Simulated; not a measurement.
# Sc on Pd(111): the work function

The potential energy of an electron, averaged over planes parallel to the surface, for a clean slab of Pd(111) and one with Sc on its upper face (RPBE). Zero is each slab's Fermi level.

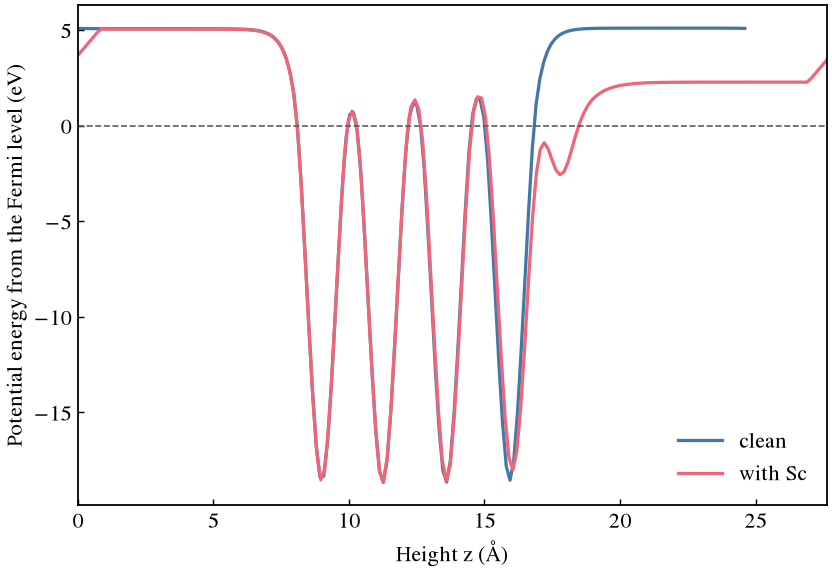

There is one Sc atom to 26.2 Å² of surface. Sc lowers the work function of the covered face from 5.10 to 2.27 eV; the bare lower face of the same slab stays at 5.04 eV. A drop means that the layer carries a dipole with its positive end outwards, of 0.41 e Å for each adsorbate. The slopes at the cell's edges are the counter-step of the dipole correction.

Values given without a source come from calculations.

Run times and hardware (RPBE, cutoff 420 eV), all on 4 threads of Intel Xeon Platinum 8559C (Emerald Rapids), shared host:

| run | formula | atoms | k-mesh | wall time |
| --- | --- | --- | --- | --- |
| relaxation of atoms | Pd | 4 | 12×12×1 | 6.9 s |
| relaxation of atoms and DOS | ScPd16 | 17 | 6×6×1 | 2.7 min |
